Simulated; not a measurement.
# 43SiO₂–34BaO–23Al₂O₃ (mol %) glass: pair distribution functions

A 43SiO₂–34BaO–23Al₂O₃ (mol %) glass at 3.63 g/cm³. 109 atoms were melted at 4000 K with the pair potential of Pedone and co-workers (2006) and cooled to 300 K at 50 K/ps. After that cell and atoms were relaxed with PBE, which took the density from 3.76 to 3.63 g/cm³. g(r) compares the number of pairs at each distance with that of a uniform spread of atoms; distances are smeared by 0.05 Å. Other pairs aren't drawn.

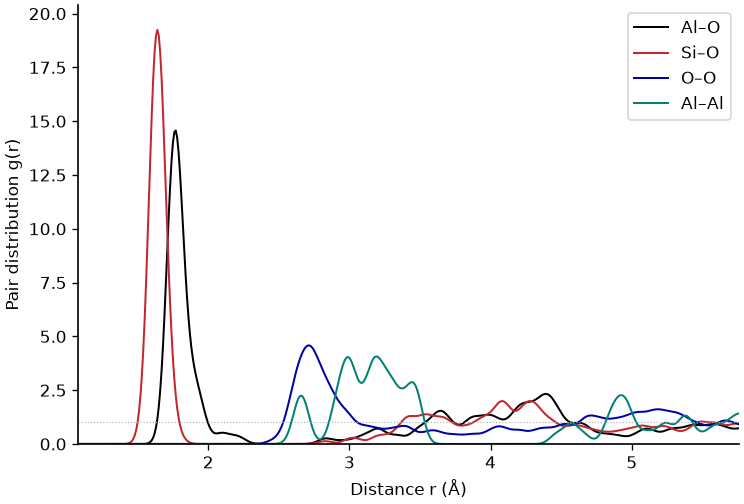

The Al–O bonds average 1.82 Å, with a spread of 0.10 Å, and no Al–O pair lies between 2.24 and 2.82 Å, so neighbours can be counted without a choice of cutoff: 4.31 for each Al atom on average. The Si–O bonds average 1.65 Å, with a spread of 0.04 Å, and no Si–O pair lies between 1.78 and 2.82 Å, so neighbours can be counted without a choice of cutoff: every Si atom has four. Real glass of this kind has fewer aluminium atoms without exactly four oxygens; some of these come from the fast quench. Beyond 5.8 Å, half the width of the box, the cell's own copies would show.

Values given without a source come from calculations.

Measured cost: 3.7 min on 4 threads of Intel Xeon 6975P-C (Granite Rapids), shared host (cell relaxation, PBE, Ba12Al16Si15O66, 109 atoms, k-mesh 1×1×1, cutoff 420 eV).
